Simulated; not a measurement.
# CH4FGaO (SMILES FC[O][GaH2]): what the fields show

```json
{"atom": "F", "x (Å)": "0.1954", "y (Å)": "1.1022", "z (Å)": "-0.5826"}
{"atom": "C", "x (Å)": "-1.0699", "y (Å)": "0.3990", "z (Å)": "-0.2630"}
{"atom": "O", "x (Å)": "-0.7172", "y (Å)": "-0.7246", "z (Å)": "0.3500"}
{"atom": "Ga", "x (Å)": "1.1508", "y (Å)": "-0.6438", "z (Å)": "0.3973"}
{"atom": "H", "x (Å)": "-1.6101", "y (Å)": "1.1222", "z (Å)": "0.3605"}
{"atom": "H", "x (Å)": "-1.5411", "y (Å)": "0.2674", "z (Å)": "-1.2449"}
{"atom": "H", "x (Å)": "1.7362", "y (Å)": "-0.0944", "z (Å)": "1.7331"}
{"atom": "H", "x (Å)": "1.8558", "y (Å)": "-1.4280", "z (Å)": "-0.7503"}
```

Geometry: PBE0-D4/def2-TZVP.

Theory: RKS PBE0-D4/def2-TZVPP.

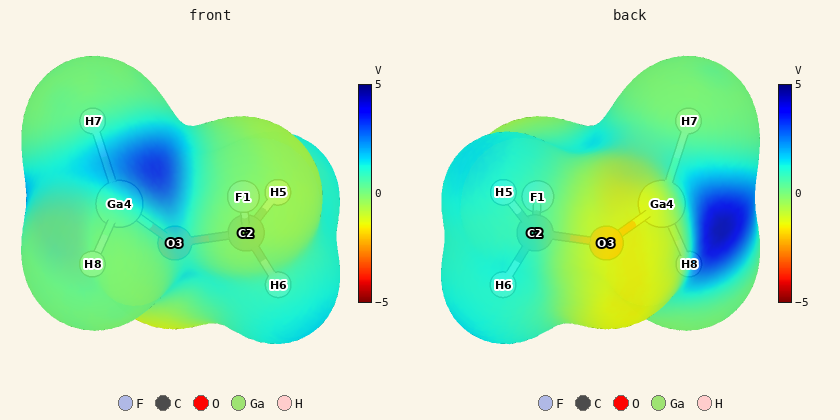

Figure 1. The molecular electrostatic potential painted on the density surface at 0.004 e/bohr³, seen from the front and from behind; the colour scale runs from red (negative) to blue (positive).

Q: Describe the electrostatic potential map.

A: The most negative region (about −1.5 V) lies over O3, the most positive (about +4.1 V) over Ga4. O3 is a likely acceptor of a hydrogen bond.

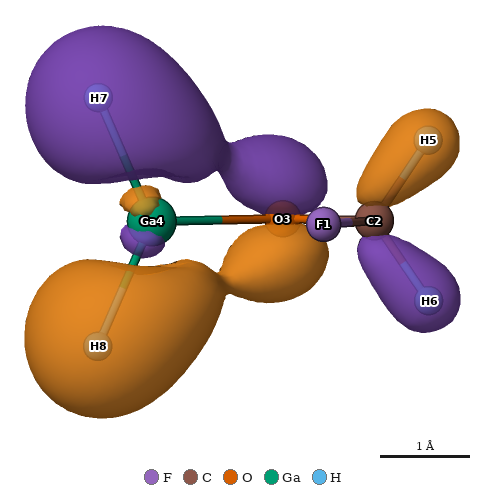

Figure 2. The HOMO−1 at ±0.15 Å⁻³ᐟ² (orange and purple are the two phases), seen across its widest extent.

Q: Describe this orbital and give its energy.

A: By Hirshfeld shares it lies mainly on Ga4 (about 35 %), H8 (about 20 %), H7 (about 20 %) and O3 (about 15 %). Its energy is −9.20 eV.

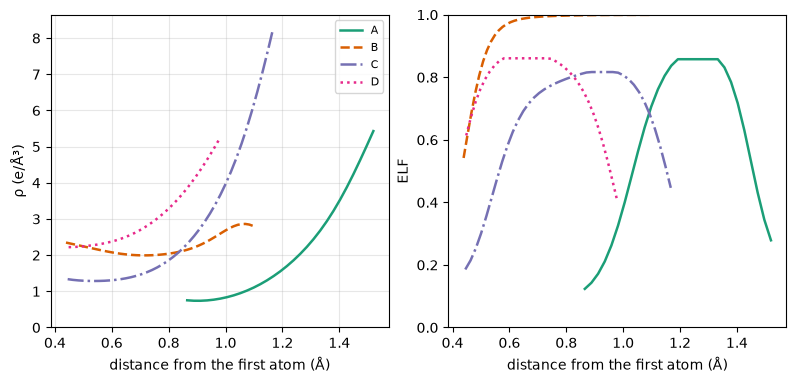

Figure 3. Total electron density and ELF along straight lines between neighbouring atoms. The curves leave out the atomic cores.

Q: Which curve belongs to which contact (C–F, C–H, C–O and Ga–O)? The first atom named is at distance zero.

A: Curve A: Ga–O (1.87 Å): the density is about 0.75 e/Å³ at the midpoint; the ELF peaks at about 0.85 in the valence shell of O, 0.7 Å from its nucleus, and is about 0.20 at the midpoint. Curve B: C–H (1.10 Å): ρ at the midpoint is about 2.2 e/Å³; the ELF climbs to about 1 towards the hydrogen, as it does in any bond to H: a covalent bond by its length. Curve C: C–F (1.48 Å): the density is about 1.6 e/Å³ at the midpoint, with its minimum of 1.3 e/Å³ about 0.5 Å from C; the ELF peaks at about 0.80 between the atoms; a polar covalent bond. Curve D: C–O (1.33 Å): ρ is about 2.6 e/Å³ halfway; the ELF peaks at about 0.85 between the atoms: a polar covalent bond.

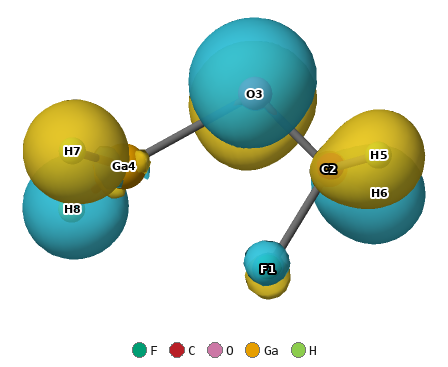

Figure 4. The HOMO at ±0.15 Å⁻³ᐟ² (yellow and cyan are the two phases), seen from one side.

Q: What is the character of this orbital?

A: Its weight (Hirshfeld) is mainly on O3 (about 50 %), Ga4 (about 10 %), C2 (about 10 %), H8 (about 10 %), H7 (about 10 %), H6 (about 5 %) and H5 (about 5 %). Its energy is −7.65 eV.

Run time: the PBE0-D4/def2-TZVPP single point behind this (8 atoms in its input) took 3.6 s (wall time) on 2 threads of Arm Neoverse V1. Command: `dft run in.yaml --threads 2 --pin off --events-out ev --progress --plain --max-ram 4352MiB`. The host was shared, and the program was a development build.
